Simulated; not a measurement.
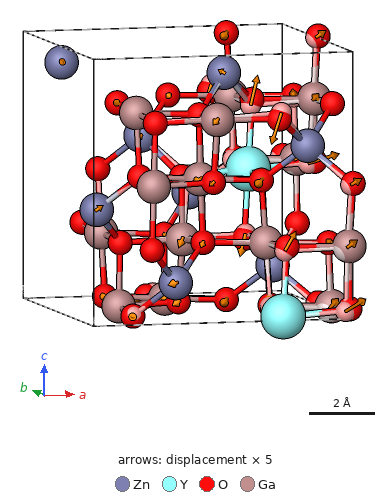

A relaxation of a defect cell of composition Zn$_{8}$Y$_{2}$O$_{32}$Ga$_{14}$. The starting structure is drawn faded, the final one solid; orange arrows show the displacements, magnified 5 times.

A ball-and-stick model of the cell of the calculation (origin shifted), seen slightly off an axis.

These are results of DFT, PBEsol, PAW, plane waves, not measurements. Set-up: plane-wave cutoff 420 eV; k-point mesh 1 × 1 × 1; mesh shifted by (0.25, 0.25, 0.25); no spin polarisation; atoms relaxed in a fixed cell; force threshold 0.03 eV/Å; at most 80 steps.

**What did the optimiser do to the structure, and how much energy did it gain?**

The energy falls by 5.803 eV per cell of the calculation in 4 geometry steps. The largest force component goes from 6.7 to 0.018 eV/Å. The largest move is that of an O atom, 0.24 Å roughly along [−3 −1 0]. By element the largest moves are O 0.24 Å, Ga 0.12 Å, Zn 0.08 Å, Y 0.04 Å. The cell doesn't change. Among the contacts that change: O–Y 1.921 → 2.166 Å, O–Y 1.963 → 2.197 Å, O–Y 1.959 → 2.166 Å, O–Y 1.983 → 2.168 Å. Among the angles between lasting bonds that change: O–Ga–O 82.9° → 93.8°, O–Ga–O 95.8° → 86.2°, O–Ga–O 84.5° → 93.8°. The run took 50 s on 7 threads of Arm Neoverse-V2, peak memory 1.5 GiB.

Limits of the set-up: the periodic images lie only 8.3 Å apart, so the values are limited by the cell's size.
